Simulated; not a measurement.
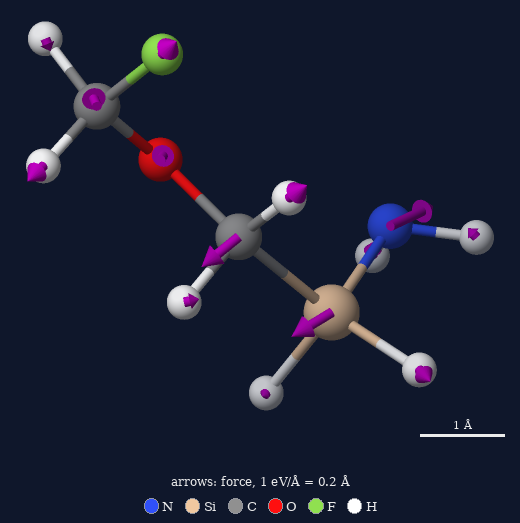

Starting geometry of C2H8FNOSi with the computed forces as purple arrows. Style: ball-and-stick. Shown from a free direction.

The run was meant to prepare an end point of a later path (inversion) calculation, from a guessed geometry; whether the relaxed structure still is that end point isn't judged here.

These are results of RKS BLYP/def2-SVP, not measurements. (no spin polarisation; force threshold 0.015 eV/Å; at most 40 steps)

Question: What follows when this structure is relaxed?

Answer: It isn't relaxed: the largest force vector, on the N atom, is 4.72 eV/Å. The final displacements have little in common with the starting forces (cosine between the two patterns 0.21). After 15 geometry steps the energy has fallen by 87.8 kJ/mol. The largest force component goes from 4.4 to 0.012 eV/Å. The atom that moves furthest after the best rigid fit is an H atom (0.80 Å). By element the largest moves are H 0.80 Å, F 0.57 Å, N 0.30 Å, Si 0.20 Å, O 0.20 Å, C 0.16 Å. Some distances before and after: N–Si 1.651 → 1.748 Å, H–Si 1.438 → 1.502 Å, C–F 1.343 → 1.401 Å, C–H 1.058 → 1.114 Å. Among the angles between lasting bonds that change: Si–N–H 107.4° → 117.9°, Si–C–O 118.3° → 108.3°, Si–N–H 109.2° → 118.5°.

Time and hardware: the BLYP/def2-SVP relaxation behind this (14 atoms in its input) took 36 s on 2 threads of AMD EPYC 7R13 (Zen 3), with a peak memory of 0.21 GiB. The command was `dft run input.yaml --threads 2 --pin off --max-ram 3072MiB --backend cpu --events-out ev --progress --plain --runs-dir out`. The host was shared with other jobs. The program was a development build.
